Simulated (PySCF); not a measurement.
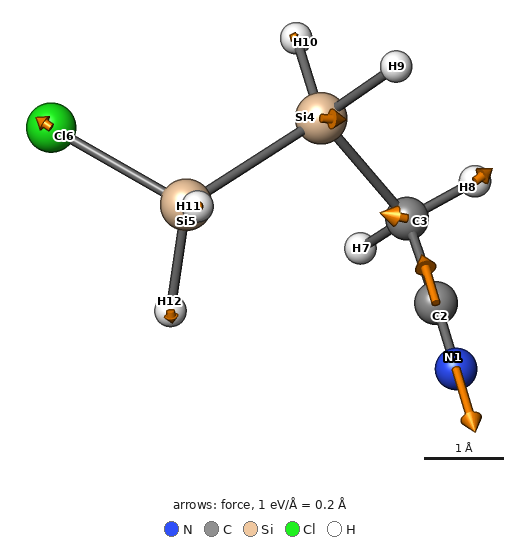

Starting geometry of C2H6ClNSi2 with the computed forces as orange arrows. The picture is a ball-and-stick view, seen at a tilt.

The start comes from GFN2-xTB. Its atoms were then displaced at random by about 0.01 Å.

The calculation used PBE0-D3(BJ)/def2-SVP geometry optimisation, gas phase in PySCF. 

### Is this structure relaxed? If not, where do the atoms go?

It isn't relaxed: the largest force vector, on N1, is 5.49 eV/Å. The final displacements have little in common with the starting forces (cosine between the two patterns 0.01). Cl6 moves most after the best rigid fit: 0.86 Å. Largest moves by element: Cl 0.86 Å, H 0.73 Å, N 0.33 Å, C 0.22 Å, Si 0.17 Å. Among the contacts that change: Si5–Cl6 2.021 → 2.079 Å, C3–Si4 1.973 → 1.917 Å, Si4–Si5 2.291 → 2.344 Å, Si5–H12 1.447 → 1.492 Å. Among the angles between lasting bonds that change: Si5–Si4–H10 118.6° → 110.4°, C3–Si4–H10 102.5° → 107.7°, Si5–Si4–H9 114.5° → 109.9°. Among other motions, groups turn about Si4–Si5 by about 40°. After 23 geometry steps the energy has fallen by 8.30 kcal/mol. Cost: 2.8 min on 1 thread of Arm Neoverse V1, on a shared host.
